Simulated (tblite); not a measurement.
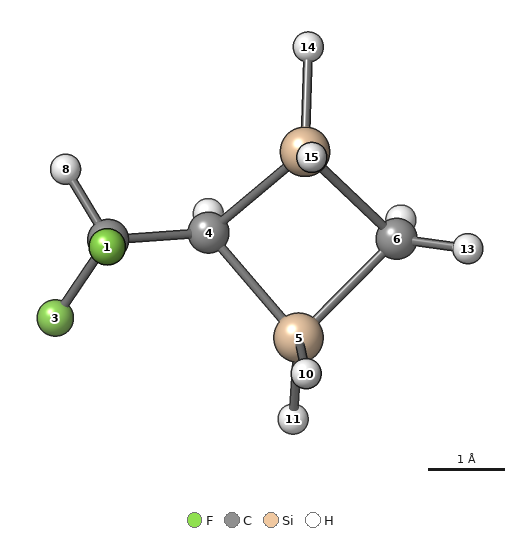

The structure as given in the input (ball-and-stick view, seen at a tilt; atoms are numbered from 1 in the order of the input). Bond lengths as drawn: C–C 1.48 Å, C–F 1.36 to 1.37 Å, C–H 1.10 to 1.14 Å, C–Si 1.86 to 1.88 Å and H–Si 1.45 to 1.48 Å.

Run report: C$_{3}$H$_{8}$F$_{2}$Si$_{2}$, geometry relaxation (part 1 of 3)

- system: C$_{3}$H$_{8}$F$_{2}$Si$_{2}$, SMILES FC(F)C1[SiH2]C[SiH2]1
- method: GFN2-xTB geometry optimisation, gas phase (tblite 0.8.0)

It belongs to a series of runs on one base structure; here: H on C replaced by CHF2.

**Output**
```
step      E/eV     max force
  0    -635.96925    2.377
  1    -636.19382    0.902
  2    -636.32528    0.963
  3    -636.41990    0.652
  4    -636.45892    0.420
  5    -636.47832    0.374
  6    -636.49489    0.295
  7    -636.50765    0.316
  8    -636.51752    0.264
  9    -636.52426    0.185
 10    -636.53004    0.193
 11    -636.53618    0.230
 12    -636.54170    0.178
 13    -636.54553    0.166
 14    -636.54909    0.186
 15    -636.55400    0.279
 16    -636.55971    0.262
 17    -636.56545    0.229
 18    -636.57134    0.222
 19    -636.57822    0.263
 20    -636.58695    0.372
 21    -636.59762    0.332
 22    -636.60872    0.260
 23    -636.62015    0.299
 24    -636.63415    0.364
 25    -636.64914    0.355
 26    -636.66024    0.284
 27    -636.66705    0.188
 28    -636.67102    0.240
 29    -636.67405    0.395
 30    -636.68108    0.236
 31    -636.68724    0.159
 32    -636.69020    0.120
 33    -636.69207    0.111
 34    -636.69379    0.098
 35    -636.69527    0.111
 36    -636.69649    0.105
 37    -636.69763    0.094
 38    -636.69877    0.075
 39    -636.69980    0.080
 40    -636.70107    0.094
 41    -636.70256    0.093
 42    -636.70412    0.087
 43    -636.70513    0.065
 44    -636.70577    0.064
 45    -636.70629    0.057
 46    -636.70690    0.065
 47    -636.70746    0.071
 48    -636.70804    0.071
 49    -636.70873    0.057
 50    -636.70931    0.057
 51    -636.70968    0.044
 52    -636.70989    0.029
 53    -636.71002    0.024
 54    -636.71013    0.028
 55    -636.71025    0.038
 56    -636.71042    0.041
 57    -636.71060    0.035
 58    -636.71073    0.032
 59    -636.71081    0.025
 60    -636.71088    0.025
 61    -636.71097    0.024
 62    -636.71106    0.023
 63    -636.71115    0.031
 64    -636.71125    0.035
 65    -636.71137    0.043
 66    -636.71149    0.033
 67    -636.71156    0.017
 68    -636.71159    0.013
 69    -636.71161    0.014
 70    -636.71165    0.016
 71    -636.71169    0.018
 72    -636.71173    0.015
 73    -636.71178    0.021
 74    -636.71186    0.028
 75    -636.71194    0.023
 76    -636.71200    0.016
 77    -636.71203    0.014
 78    -636.71206    0.017
 79    -636.71209    0.019
 80    -636.71213    0.014
 81    -636.71216    0.010
 82    -636.71218    0.012
 83    -636.71219    0.013
 84    -636.71220    0.012
 85    -636.71222    0.014
 86    -636.71225    0.014
 87    -636.71228    0.015
 88    -636.71230    0.013
 89    -636.71231    0.006
```

**Trajectory as extended XYZ (Å, eV, eV/Å), 32 of the 90 frames kept, from step=0 to step=89**
```
15
Properties=species:S:1:pos:R:3:forces:R:3 step=0 energy=-635.96925
F     1.7333    0.7613    1.6961   -0.0330   0.0160  -0.8810
C     1.9111    0.2527    0.4427    1.2070  -1.7810  -0.8690
F     2.6194    1.1329   -0.3333    0.0140   0.3430   0.6250
C     0.6856   -0.1669   -0.2791    0.6100  -0.0660   0.0950
Si   -0.6137    1.1168   -0.6043   -0.7540   2.1710  -0.6080
C    -1.7854   -0.3428   -0.6029   -1.0010  -0.2260   0.1210
Si   -0.6306   -1.0532    0.7029   -0.5760  -1.8510   0.8910
H     2.5671   -0.6729    0.5135   -0.0530   0.8390   0.4640
H     0.8512   -0.7403   -1.2218    0.5430   0.5110   0.8370
H    -0.9325    1.9914    0.5526    0.2370  -0.1600  -0.3450
H    -0.4764    1.8506   -1.8476    0.0600   0.2020  -0.1610
H    -1.6810   -0.9155   -1.5437   -0.7470   0.3680   0.6060
H    -2.8026   -0.1438   -0.2352    0.2510  -0.4010  -0.8540
H    -0.5284   -2.5191    0.6985    0.0940   0.0460   0.1020
H    -0.9215   -0.5431    2.0395    0.1490  -0.0100  -0.0230
15
Properties=species:S:1:pos:R:3:forces:R:3 step=3 energy=-636.41990
F     1.7350    0.7534    1.6289    0.0220  -0.0070   0.0230
C     1.9517    0.1965    0.3988   -0.2950   0.3800   0.1900
F     2.6289    1.1522   -0.2944    0.2350   0.0380  -0.0840
C     0.6777   -0.1619   -0.2577   -0.3310   0.0790   0.1020
Si   -0.6506    1.1896   -0.6302    0.1510  -0.5600  -0.1400
C    -1.8015   -0.3412   -0.5793    0.0580   0.2230   0.1990
Si   -0.6621   -1.1253    0.7282    0.0500   0.2910  -0.2000
H     2.6013   -0.6580    0.5484    0.5490  -0.3010   0.0860
H     0.8911   -0.7109   -1.1759    0.1420   0.0670   0.0350
H    -0.9189    1.9944    0.5401    0.0340   0.3140   0.1170
H    -0.4706    1.8791   -1.8800    0.0220   0.2900  -0.3260
H    -1.7374   -0.8951   -1.5112   -0.3210   0.0340   0.0280
H    -2.8187   -0.1689   -0.2880   -0.4770  -0.0920  -0.1840
H    -0.5194   -2.5501    0.7077    0.0850  -0.6400   0.0930
H    -0.9110   -0.5458    2.0427    0.0760  -0.1170   0.0620
15
Properties=species:S:1:pos:R:3:forces:R:3 step=6 energy=-636.49489
F     1.7369    0.7552    1.6229    0.0450   0.0890   0.2550
C     1.9541    0.1987    0.4039    0.1530  -0.0360   0.1340
F     2.6480    1.1551   -0.2906   -0.0170  -0.1450  -0.0220
C     0.6663   -0.1571   -0.2469    0.2510  -0.0550  -0.0120
Si   -0.6506    1.1837   -0.6498    0.0050   0.1500  -0.0230
C    -1.8191   -0.3276   -0.5625   -0.2420  -0.0470  -0.0370
Si   -0.6670   -1.1409    0.7235   -0.0030  -0.1840  -0.0440
H     2.6436   -0.6611    0.5606   -0.1240   0.2580  -0.0720
H     0.9131   -0.6973   -1.1607    0.0200  -0.0200  -0.0670
H    -0.9085    2.0182    0.5347    0.1070   0.0420  -0.2650
H    -0.4686    1.9081   -1.9094   -0.0360  -0.0200   0.1040
H    -1.7808   -0.8848   -1.4967   -0.0950   0.0090   0.0000
H    -2.8612   -0.1826   -0.3178   -0.1440   0.0490   0.0380
H    -0.5107   -2.5998    0.7190    0.0020   0.0890   0.0480
H    -0.9000   -0.5600    2.0479    0.0800  -0.1800  -0.0380
15
Properties=species:S:1:pos:R:3:forces:R:3 step=9 energy=-636.52426
F     1.7456    0.7658    1.6501    0.0890  -0.0010  -0.1020
C     1.9621    0.2066    0.4256   -0.0720  -0.0060  -0.0590
F     2.6574    1.1415   -0.2930   -0.0400   0.0730   0.0790
C     0.6796   -0.1603   -0.2423   -0.0980  -0.0180   0.0170
Si   -0.6473    1.1806   -0.6603   -0.0790  -0.0610   0.0080
C    -1.8491   -0.3233   -0.5571    0.0530  -0.0270   0.0020
Si   -0.6685   -1.1581    0.7096   -0.0770   0.0020  -0.0570
H     2.6555   -0.6404    0.5607   -0.0280  -0.0090   0.1330
H     0.9274   -0.6937   -1.1628    0.0960   0.0240   0.0470
H    -0.8906    2.0397    0.5018    0.0760   0.0660  -0.1450
H    -0.4721    1.9203   -1.9127   -0.0220  -0.0730   0.0770
H    -1.8139   -0.8797   -1.4924   -0.0640   0.0080  -0.0260
H    -2.9005   -0.1814   -0.3241    0.1100   0.0740   0.1040
H    -0.5060   -2.6176    0.7301   -0.0080   0.1130  -0.0170
H    -0.8840   -0.5919    2.0451    0.0630  -0.1630  -0.0600
15
Properties=species:S:1:pos:R:3:forces:R:3 step=11 energy=-636.53618
F     1.7567    0.7709    1.6548   -0.0120   0.0120  -0.0760
C     1.9611    0.2082    0.4303   -0.1180   0.0670  -0.0130
F     2.6566    1.1410   -0.2876   -0.0300   0.1200   0.0000
C     0.6797   -0.1637   -0.2396   -0.1310   0.0370  -0.0120
Si   -0.6526    1.1761   -0.6637    0.0240  -0.2280  -0.0160
C    -1.8587   -0.3249   -0.5559    0.0810   0.0210  -0.0220
Si   -0.6754   -1.1663    0.6990    0.0150   0.1330  -0.0650
H     2.6550   -0.6304    0.5712    0.0530  -0.1760   0.1140
H     0.9410   -0.6908   -1.1606    0.0650   0.0200   0.0540
H    -0.8761    2.0540    0.4740    0.0180   0.1500   0.0480
H    -0.4759    1.9177   -1.9060   -0.0090  -0.0280  -0.0760
H    -1.8324   -0.8772   -1.4934   -0.0670   0.0000  -0.0360
H    -2.9065   -0.1735   -0.3161    0.0910   0.0590   0.1120
H    -0.5050   -2.6132    0.7329    0.0020  -0.1070  -0.0560
H    -0.8718   -0.6200    2.0387    0.0180  -0.0800   0.0460
15
Properties=species:S:1:pos:R:3:forces:R:3 step=14 energy=-636.54909
F     1.7641    0.7803    1.6551   -0.1340   0.0460   0.0460
C     1.9557    0.2121    0.4353    0.0780  -0.0130   0.0420
F     2.6499    1.1508   -0.2812   -0.0490  -0.0200  -0.0200
C     0.6756   -0.1641   -0.2379    0.1230   0.0080   0.0050
Si   -0.6560    1.1602   -0.6696    0.0580   0.1770  -0.0050
C    -1.8657   -0.3261   -0.5583    0.0020   0.0000  -0.0120
Si   -0.6802   -1.1703    0.6841    0.0810  -0.0970   0.0680
H     2.6539   -0.6316    0.5930   -0.0840   0.0170  -0.0310
H     0.9631   -0.6859   -1.1527   -0.0040  -0.0210  -0.0120
H    -0.8566    2.0847    0.4441    0.0030   0.0130   0.0000
H    -0.4815    1.9096   -1.9077   -0.0070  -0.0610  -0.1170
H    -1.8630   -0.8744   -1.4984   -0.0730  -0.0030  -0.0190
H    -2.9034   -0.1576   -0.2939    0.0330   0.0350   0.0840
H    -0.5040   -2.6190    0.7279   -0.0080  -0.0770  -0.1060
H    -0.8562   -0.6607    2.0382   -0.0200  -0.0040   0.0770
15
Properties=species:S:1:pos:R:3:forces:R:3 step=17 energy=-636.56545
F     1.7450    0.8004    1.6608   -0.0610   0.0020   0.0380
C     1.9554    0.2199    0.4495   -0.0470  -0.0110   0.0140
F     2.6336    1.1625   -0.2768    0.0860  -0.1110   0.0640
C     0.6847   -0.1622   -0.2348   -0.0160  -0.0650   0.0150
Si   -0.6466    1.1631   -0.6782    0.0050   0.1250  -0.0310
C    -1.8661   -0.3249   -0.5613    0.0560   0.0260   0.1280
Si   -0.6692   -1.1864    0.6759   -0.0140  -0.1150   0.0330
H     2.6405   -0.6365    0.6177   -0.0300   0.2240  -0.0370
H     0.9909   -0.6835   -1.1439   -0.0440  -0.0100  -0.0350
H    -0.8326    2.1293    0.4115    0.0070  -0.1140  -0.0780
H    -0.4895    1.8861   -1.9390    0.0080  -0.0890  -0.0520
H    -1.9174   -0.8698   -1.5070   -0.0230   0.0900   0.1500
H    -2.8879   -0.1299   -0.2462    0.0870  -0.0150   0.0040
H    -0.5041   -2.6466    0.6965   -0.0080   0.0930  -0.1150
H    -0.8411   -0.7135    2.0534   -0.0060  -0.0300  -0.0960
15
Properties=species:S:1:pos:R:3:forces:R:3 step=20 energy=-636.58695
F     1.7083    0.8270    1.6750   -0.0280  -0.0230  -0.0610
C     1.9422    0.2331    0.4717   -0.1500   0.0840  -0.0170
F     2.6291    1.1601   -0.2604    0.1110   0.0580   0.0490
C     0.6903   -0.1683   -0.2301   -0.1560   0.0610  -0.0640
Si   -0.6315    1.1754   -0.6963    0.0040  -0.3660  -0.0680
C    -1.8567   -0.3164   -0.5422    0.0040   0.0930   0.0910
Si   -0.6568   -1.2199    0.6660   -0.0440   0.2030  -0.1370
H     2.6232   -0.6088    0.6463    0.1860  -0.0630   0.1280
H     1.0185   -0.6819   -1.1383   -0.0610   0.0160   0.0180
H    -0.8000    2.1707    0.3576   -0.0070  -0.0210   0.0310
H    -0.4980    1.8397   -1.9913    0.0330  -0.0610  -0.0410
H    -1.9906   -0.8470   -1.4896    0.1150   0.0910   0.1890
H    -2.8552   -0.0952   -0.1806   -0.0260   0.0110   0.0640
H    -0.5049   -2.6718    0.6335    0.0220  -0.0660  -0.1060
H    -0.8222   -0.7886    2.0568   -0.0030  -0.0180  -0.0770
15
Properties=species:S:1:pos:R:3:forces:R:3 step=23 energy=-636.62015
F     1.6335    0.8763    1.6909   -0.1040   0.0200  -0.0850
C     1.9064    0.2613    0.5090    0.2810  -0.0740  -0.0090
F     2.6340    1.1669   -0.2162   -0.0610   0.1510   0.0230
C     0.6887   -0.1718   -0.2323    0.2330   0.0540  -0.0280
Si   -0.6089    1.1573   -0.7425   -0.0640   0.0980  -0.0180
C    -1.8511   -0.2876   -0.4914   -0.2920   0.0620   0.0230
Si   -0.6433   -1.2629    0.6269    0.0320   0.0010  -0.0190
H     2.6104   -0.5568    0.7268   -0.0070  -0.1290   0.1420
H     1.0624   -0.6769   -1.1252   -0.0210  -0.0290  -0.0350
H    -0.7343    2.2385    0.2445    0.0090  -0.1630  -0.0830
H    -0.5093    1.7322   -2.0888    0.0480  -0.0930   0.0560
H    -2.1098   -0.7883   -1.4233    0.1230  -0.0370   0.0440
H    -2.7957   -0.0226   -0.0381   -0.1980   0.0620   0.1080
H    -0.5034   -2.7162    0.4918    0.0210   0.0490  -0.1060
H    -0.7840   -0.9414    2.0460    0.0020   0.0270  -0.0130
15
Properties=species:S:1:pos:R:3:forces:R:3 step=26 energy=-636.66024
F     1.5173    0.9400    1.6913   -0.0400   0.0040  -0.0300
C     1.8902    0.2920    0.5538    0.1110  -0.0550   0.0150
F     2.6390    1.2000   -0.1471   -0.0580   0.0160   0.0300
C     0.7111   -0.1708   -0.2424    0.1730  -0.1410   0.0160
Si   -0.5914    1.1305   -0.8068   -0.0140   0.1920   0.0800
C    -1.8798   -0.2342   -0.4072   -0.0020  -0.0040   0.1090
Si   -0.6250   -1.3069    0.5662    0.0480  -0.0770   0.0980
H     2.5969   -0.5049    0.8605   -0.1710   0.0310  -0.0340
H     1.1119   -0.6767   -1.1178    0.1500  -0.0540  -0.1140
H    -0.6492    2.2899    0.0837   -0.0060  -0.0640  -0.0310
H    -0.5131    1.5660   -2.2059    0.0370  -0.0650   0.0610
H    -2.2370   -0.7105   -1.3132   -0.1570  -0.0740   0.0000
H    -2.7423    0.0826    0.1689   -0.1060  -0.0110  -0.0990
H    -0.4982   -2.7527    0.2779   -0.0060   0.2790  -0.0500
H    -0.7347   -1.1363    2.0163    0.0400   0.0230  -0.0520
15
Properties=species:S:1:pos:R:3:forces:R:3 step=29 energy=-636.67405
F     1.4762    0.9558    1.6835   -0.0470  -0.0170   0.0190
C     1.8914    0.2979    0.5645   -0.2430   0.0630  -0.0470
F     2.6364    1.2156   -0.1207    0.0500  -0.0330  -0.0120
C     0.7349   -0.1871   -0.2524   -0.1950   0.0700  -0.1490
Si   -0.5874    1.1257   -0.8130    0.1030  -0.3810  -0.0190
C    -1.8924   -0.2177   -0.3688    0.1740  -0.0160  -0.0690
Si   -0.6141   -1.3102    0.5553    0.0060   0.2650  -0.0970
H     2.5756   -0.4926    0.9006    0.1130  -0.0790   0.0080
H     1.1419   -0.6859   -1.1335    0.1360   0.0140   0.0510
H    -0.6285    2.2896    0.0383   -0.0010   0.2530   0.1940
H    -0.5057    1.5008   -2.2242    0.0210  -0.0080  -0.0240
H    -2.2778   -0.6946   -1.2664   -0.1070  -0.0250   0.0580
H    -2.7416    0.1119    0.2177   -0.0710   0.0000  -0.0240
H    -0.4972   -2.7175    0.2004    0.0110  -0.1480  -0.0980
H    -0.7161   -1.1837    1.9966    0.0500   0.0430   0.2090
15
Properties=species:S:1:pos:R:3:forces:R:3 step=32 energy=-636.69020
F     1.4243    0.9768    1.6804   -0.0790  -0.0390  -0.0170
C     1.8682    0.3090    0.5784    0.0140  -0.0170   0.0280
F     2.6342    1.2231   -0.0926   -0.0180  -0.0530  -0.0110
C     0.7406   -0.1938   -0.2679    0.0280   0.0650  -0.0120
Si   -0.5731    1.1094   -0.8298   -0.0410   0.0870  -0.0270
C    -1.8915   -0.2035   -0.3398   -0.0770   0.0430  -0.0250
Si   -0.6040   -1.3160    0.5396   -0.0390  -0.0490   0.0020
H     2.5576   -0.4731    0.9445   -0.0390   0.0180  -0.0530
H     1.1878   -0.6882   -1.1324    0.0640   0.0160   0.0600
H    -0.5966    2.3230   -0.0112    0.0170  -0.1050  -0.0550
H    -0.5037    1.4291   -2.2616    0.0110  -0.0030   0.0880
H    -2.3480   -0.6688   -1.2114    0.0200  -0.0280   0.0450
H    -2.7150    0.1470    0.2787    0.0680   0.0040  -0.0190
H    -0.4966   -2.7137    0.1070   -0.0080   0.0300  -0.0020
H    -0.6887   -1.2524    1.9961    0.0780   0.0310  -0.0010
15
Properties=species:S:1:pos:R:3:forces:R:3 step=34 energy=-636.69379
F     1.3915    0.9825    1.6744   -0.0630  -0.0170   0.0190
C     1.8585    0.3128    0.5841    0.0070  -0.0080   0.0090
F     2.6329    1.2258   -0.0779   -0.0040  -0.0250  -0.0120
C     0.7465   -0.1948   -0.2780    0.0060  -0.0060   0.0480
Si   -0.5700    1.1035   -0.8376   -0.0330   0.0510  -0.0160
C    -1.8937   -0.1924   -0.3232   -0.0140   0.0130   0.0010
Si   -0.6009   -1.3162    0.5318   -0.0010  -0.0460   0.0040
H     2.5451   -0.4646    0.9635   -0.0360   0.0030  -0.0400
H     1.2116   -0.6906   -1.1322    0.0240   0.0270   0.0480
H    -0.5834    2.3241   -0.0348    0.0160  -0.0590  -0.0340
H    -0.4993    1.3898   -2.2708   -0.0010   0.0400  -0.0100
H    -2.3731   -0.6596   -1.1786    0.0070  -0.0420  -0.0370
H    -2.7013    0.1648    0.3082    0.0270   0.0460   0.0400
H    -0.4970   -2.6998    0.0573   -0.0180   0.0050   0.0270
H    -0.6719   -1.2772    1.9919    0.0830   0.0200  -0.0480
15
Properties=species:S:1:pos:R:3:forces:R:3 step=37 energy=-636.69763
F     1.3459    0.9927    1.6736    0.0140   0.0090   0.0110
C     1.8425    0.3206    0.5974   -0.0320   0.0120   0.0110
F     2.6297    1.2261   -0.0594   -0.0310   0.0380   0.0190
C     0.7491   -0.1954   -0.2809   -0.0140  -0.0480   0.0110
Si   -0.5693    1.0976   -0.8551    0.0230  -0.0750  -0.0070
C    -1.8982   -0.1790   -0.3045    0.0140  -0.0480   0.0250
Si   -0.5988   -1.3280    0.5162    0.0230   0.0440  -0.0120
H     2.5266   -0.4497    0.9891   -0.0280  -0.0480   0.0250
H     1.2441   -0.6865   -1.1201   -0.0270   0.0110  -0.0060
H    -0.5568    2.3317   -0.0817   -0.0020   0.0160   0.0090
H    -0.4992    1.3452   -2.2928   -0.0140   0.0530  -0.0600
H    -2.4126   -0.6460   -1.1430    0.0090   0.0410   0.0600
H    -2.6704    0.1987    0.3618    0.0370  -0.0060  -0.0480
H    -0.5004   -2.6955   -0.0017   -0.0310  -0.0090   0.0350
H    -0.6367   -1.3246    1.9793    0.0580   0.0120  -0.0730
15
Properties=species:S:1:pos:R:3:forces:R:3 step=40 energy=-636.70107
F     1.3192    1.0003    1.6772    0.0310  -0.0020  -0.0070
C     1.8285    0.3256    0.6086    0.0060  -0.0130   0.0250
F     2.6213    1.2297   -0.0452   -0.0550   0.0180   0.0480
C     0.7490   -0.2006   -0.2797    0.0380   0.0620  -0.0590
Si   -0.5668    1.0877   -0.8692    0.0260   0.0300  -0.0490
C    -1.8983   -0.1769   -0.2913    0.0460   0.0430  -0.0180
Si   -0.5953   -1.3346    0.5038    0.0070  -0.0470  -0.0270
H     2.5089   -0.4460    1.0068   -0.0300  -0.0010   0.0410
H     1.2632   -0.6810   -1.1109   -0.0200  -0.0410  -0.0600
H    -0.5384    2.3378   -0.1138   -0.0150  -0.0530  -0.0270
H    -0.5025    1.3298   -2.3142   -0.0190   0.0090   0.0490
H    -2.4393   -0.6344   -1.1164   -0.0110   0.0140   0.0370
H    -2.6454    0.2209    0.3896   -0.0030  -0.0210  -0.0140
H    -0.5085   -2.6969   -0.0287   -0.0310  -0.0120   0.0190
H    -0.6000   -1.3533    1.9615    0.0290   0.0150   0.0440
15
Properties=species:S:1:pos:R:3:forces:R:3 step=43 energy=-636.70513
F     1.2559    1.0157    1.6763   -0.0100  -0.0420   0.0030
C     1.8013    0.3344    0.6304    0.0050  -0.0120  -0.0300
F     2.6018    1.2436   -0.0036    0.0350   0.0060   0.0430
C     0.7588   -0.2041   -0.2944    0.0210  -0.0280  -0.0280
Si   -0.5555    1.0707   -0.9025   -0.0220   0.0510  -0.0130
C    -1.8908   -0.1581   -0.2574   -0.0370   0.0370  -0.0380
Si   -0.5830   -1.3478    0.4774    0.0020  -0.0360   0.0260
H     2.4685   -0.4353    1.0569   -0.0140   0.0630   0.0110
H     1.2997   -0.6824   -1.1100    0.0080  -0.0120  -0.0330
H    -0.5065    2.3366   -0.1792   -0.0150  -0.0010  -0.0180
H    -0.5066    1.2750   -2.3526   -0.0270  -0.0030   0.0300
H    -2.4937   -0.6056   -1.0443    0.0210   0.0110  -0.0030
H    -2.5955    0.2649    0.4551    0.0600  -0.0220   0.0010
H    -0.5265   -2.6899   -0.1088   -0.0290  -0.0050   0.0350
H    -0.5322   -1.4096    1.9347    0.0010  -0.0070   0.0150
```

Time and hardware: the GFN2-xTB geometry optimisation behind this (15 atoms in its input) took 1 s (wall time) on one thread of Arm Neoverse N1, with a peak memory of 0.18 GiB. The host was shared with other jobs, which can slow a run.
